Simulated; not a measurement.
# Run report: PaBr₂, single-point calculation

System: PaBr₂ (P1, 3 atoms in the cell).
Method: DFT PBE, scalar-relativistic, plane waves, PAW.

The structure was built on a prototype by a generator; it need not be a known phase. The run did not end well. It belongs to a series of runs on one base structure; here: all atoms moved at random (sigma 0.1 Å), cell strained at random (1 %). Figures and captions count atoms from 1; the log counts them from 0 in places.

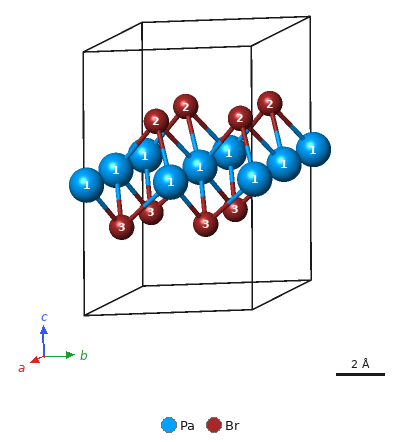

Figure 1. The input geometry (ball-and-stick view of the 2 × 2 repeat of the cell, with the vacuum cut short, seen slightly off an axis; atoms are numbered from 1 in the order of the input).

## Input file
```yaml
crystal:
  lattice:
    - [3.5345519004, -0.0028033492, 0.0176918446]
    - [-1.7697037218, 3.1035322131, -0.0004830992]
    - [0.0622218917, 0.0339619307, 12.4004351534]
  atoms:
    - { symbol: Pa, position: [0.0114808318, 0.0376944323, -0.0042037588], spin: 0.05 }
    - { symbol: Br, position: [0.31978524, 0.6287284461, 0.1743096508] }
    - { symbol: Br, position: [0.6687339282, 0.3335771217, 0.829894108] }
basis:
  ecutwfc: 420
  ecutrho_ratio: 4
kpoints:
  mp_grid: { grid: [12, 12, 4] }
hamiltonian:
  xc: pbe
scf:
  occupations: { method: gaussian, width: 0.05 }
output:
  forces: true
  stress: true
  eigenvalues: true
  populations: true
magnetization:
  spin_polarized: true
```

Run on 2 threads of Intel Xeon (Sapphire Rapids), 64 GiB of memory available, shared host.

Launched with:
```bash
dft run input.yaml --threads 2 --pin off --max-ram 3072MiB --backend cpu --events-out ev --progress --plain --runs-dir out
```

## The program's output
```
Warning: where an SCF of this run starts from atoms to list the orders of its open shells, Pa (site 0, from 0) starts with 1.24 μB on its 5f shell, in the place of the 0.05 μB that the deck gives it: an open f shell starts with all that it can hold by Hund's first rule. To start from spheres of the given moment, type scf.initial_density.shell_occupations: []
Pa: projections on atomic orbitals take those of the free atom [Xe 4f14 5d10] 5f2 6s2 6p6 6d1 7s2, of charge +0.00 (hamiltonian.pseudopotentials.projection_atoms); the dataset's partial waves leave at most 6.5e-5 of an orbital's norm unspanned inside its sphere
band count auto-derived: 23 (N_el = 27.0; filled up to band 14; 18 by the electrons, moments and atoms)
Engine: dft, x86_64-unknown-linux-gnu
Pseudopotentials: kind: paw
Pseudopotential: Pa, paw, valence charge 13, recommended cutoff 420 eV (normal), Pa.paw
Pseudopotential: Br, paw, valence charge 7, recommended cutoff 420 eV (normal), Br.paw
Functional definition: PBE
  parameter kappa = 0.804
  parameter beta = 0.06672455060314922
  exchange = pbe_x(kappa = kappa, mu = beta*pi^2/3)
  correlation = pbe_c(beta = beta)
Crystal: 3 atoms, lattice volume = 135.962 Å³
Basis set: ecut = 420 eV, 2617 PW (Γ), exchange–correlation on 48×48×180 points (8 copies of the dense FFT grid, shifted against one another)
Bands: 23, of which v1, the nominal top of the filled ones, is band 14 counted from 1 (13 counted from 0)
Symmetry: 1 space group operations
Space group: P1 (ITA 1), of the structure as read, at distance tolerance 5.1e-5 Å
Magnetic group: BNS 1.1 (UNI 1), of the structure as read, at distance tolerance 5.1e-5 Å
k-points: 292 of 576 (time reversal used)
Non-local potential: Pa, projectors of the file, l = 0: 3, l = 1: 2, l = 2: 2, l = 3: 3
Non-local potential: Br, projectors of the file, l = 0: 2, l = 1: 2, l = 2: 2
PAW form: soft (Blöchl's): semilocal exchange-correlation on the pseudo side does not see the compensation charge
PAW one-centre angular grid: Pa, 590 points (default); XC on 64 Gauss nodes
PAW one-centre angular grid: Br, 110 points (default); XC on 64 Gauss nodes
Initial density: superposition of atomic densities (neutral atoms: chi_scale 0, normalization atom)
Starting moments: Σ|m| = 0.05 μB on 1 of 3 sites
Initial wavefunctions: pseudopotential atomic-orbital guess
Functional: x = pbe(κ = 0.804, μ = 0.2195149727645171), c = pbe(β = 0.06672455060314922)
SCF iter   1: F=—  HF=-19218.447241 eV  |F-HF|=—  |Δ(HF+E_count)|=         —  Δρ=3.12e-2 (↑3.12e-2 ↓2.20e-2)  dr2=2.61e0  dr2_m=7.36e-1  M=0.090 μB ∫|m|=0.168 μB  β_m=0.30  ethr=3.10e-3  ⟨swp⟩=7.0  Hψ=76516  notcnv=0
Mixer restart at iter 1: flushing history
preconditioner: auto → LDOS  [metal: Δε(μ)=0.002 eV  Ē_g=10.759 eV  σ=0.050 eV  W_gap=0.02  n_scr=14 (ndim 8)  ℏωp=15.9 eV  f_vac=0.379  D(μ)=2.49/eV (n_scr^D=6)]
spin=Collinear: LDOS preconditioning applied to the charge; magnetization (m = ρ↑ − ρ↓) channel mixes plain (no charge-response kernel on spin).
SCF iter   2: F=—  HF=-19217.876965 eV  |F-HF|=—  |Δ(HF+E_count)|=   5.70e-1  Δρ=2.25e-2 (↑2.25e-2 ↓1.53e-2)  dr2=3.97e-1  dr2_m=3.97e-1  M=0.041 μB ∫|m|=0.098 μB  β_m=0.45  ethr=3.10e-3  ⟨swp⟩=2.0  Hψ=25511  notcnv=0  defer=1423
SCF iter   3: F=—  HF=-19217.771292 eV  |F-HF|=—  |Δ(HF+E_count)|=   1.06e-1  Δρ=7.96e-3 (↑7.96e-3 ↓7.37e-3)  dr2=1.41e-1  dr2_m=6.18e-2  M=0.015 μB ∫|m|=0.046 μB  β_m=0.49  ethr=1.47e-3  ⟨swp⟩=2.7  Hψ=24219  notcnv=0  defer=1423
SCF iter   4: F=—  HF=-19217.748271 eV  |F-HF|=—  |Δ(HF+E_count)|=   2.30e-2  Δρ=1.50e-3 (↑1.29e-3 ↓1.50e-3)  dr2=2.59e-2  dr2_m=6.57e-4  M=0.006 μB ∫|m|=0.016 μB  β_m=0.47  ethr=5.22e-4  ⟨swp⟩=2.3  Hψ=22549  notcnv=0  defer=1460
SCF iter   5: F=—  HF=-19217.746734 eV  |F-HF|=—  |Δ(HF+E_count)|=   1.54e-3  Δρ=8.56e-4 (↑7.78e-4 ↓8.56e-4)  dr2=1.05e-2  dr2_m=9.30e-5  M=0.004 μB ∫|m|=0.010 μB  β_m=0.42  ethr=9.59e-5  ⟨swp⟩=2.0  Hψ=21868  notcnv=0  defer=1492
SCF iter   6: F=—  HF=-19217.745851 eV  |F-HF|=—  |Δ(HF+E_count)|=   8.83e-4  Δρ=4.02e-4 (↑3.83e-4 ↓4.02e-4)  dr2=1.06e-3  dr2_m=3.22e-5  M=0.002 μB ∫|m|=0.007 μB  β_m=0.51  ethr=3.88e-5  ⟨swp⟩=1.4  Hψ=15099  notcnv=0  defer=1492
SCF iter   7: F=—  HF=-19217.745912 eV  |F-HF|=—  |Δ(HF+E_count)|=   6.07e-5  Δρ=1.46e-4 (↑1.46e-4 ↓1.45e-4)  dr2=8.78e-5  dr2_m=4.47e-6  M=0.001 μB ∫|m|=0.003 μB  β_m=0.54  ethr=3.92e-6  ⟨swp⟩=2.3  Hψ=17583  notcnv=0  defer=1492
SCF iter   8: F=—  HF=-19217.745940 eV  |F-HF|=—  |Δ(HF+E_count)|=   2.88e-5  Δρ=4.29e-5 (↑4.29e-5 ↓3.71e-5)  dr2=3.91e-6  dr2_m=4.48e-7  M=0.000 μB ∫|m|=0.001 μB  β_m=0.66  ethr=3.25e-7  ⟨swp⟩=2.6  Hψ=20460  notcnv=0  defer=1492
SCF iter   9: F=—  HF=-19217.745944 eV  |F-HF|=—  |Δ(HF+E_count)|=   3.68e-6  Δρ=9.08e-6 (↑9.08e-6 ↓7.50e-6)  dr2=9.13e-8  dr2_m=5.06e-8  M=0.000 μB ∫|m|=0.000 μB  β_m=0.71  ethr=1.45e-8  ⟨swp⟩=2.2  Hψ=20654  notcnv=0  defer=1492
iter 10 did not close the SCF: its close was put off for a magnetic moment that had not settled (scf_convergence_deferred on its scf_iter line)
SCF iter  10: F=-19217.745944 eV  HF=-19217.745944 eV  |F-HF|=8.52e-9  |Δ(HF+E_count)|=   1.22e-7  Δρ=3.01e-6 (↑2.65e-6 ↓3.01e-6)  dr2=1.35e-8  dr2_m=7.04e-9  M=0.000 μB ∫|m|=0.000 μB  β_m=0.78  ethr=3.38e-10  ⟨swp⟩=10.6  Hψ=70368  notcnv=0
```

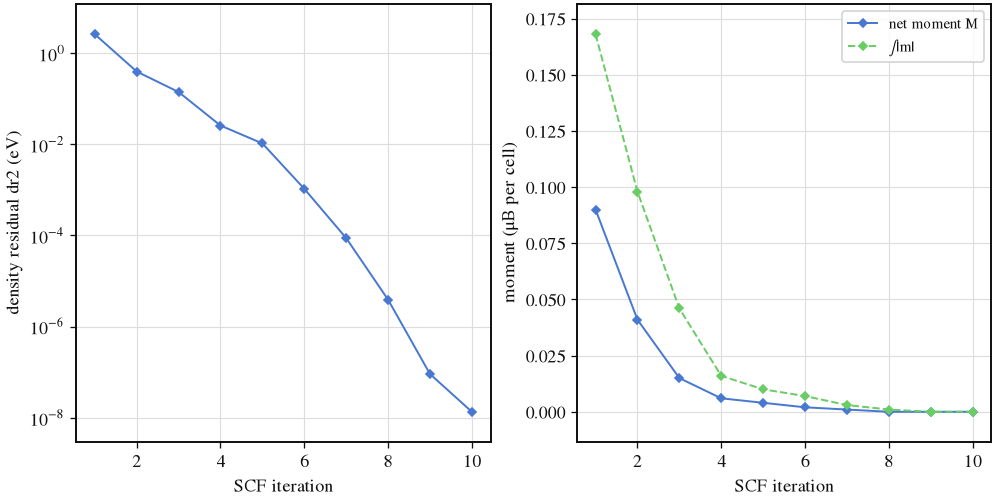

Figure 2. Convergence of the self-consistent field: density residual dr2 and magnetic moment against the SCF iteration. The run ended after 10 iterations. The net moment stays at 0.0 μB per cell, and ∫|m| falls to zero.

## Outcome

| quantity | value |
| --- | --- |
| outcome | stopped at the time limit |
| space group (tolerance 0.01 Å) | P1 (1) |
| wall time | 80 s (CPU time 2.6 min) |
| peak memory | 1.6 GiB |

The run was cut off by its time limit, so the output is incomplete.
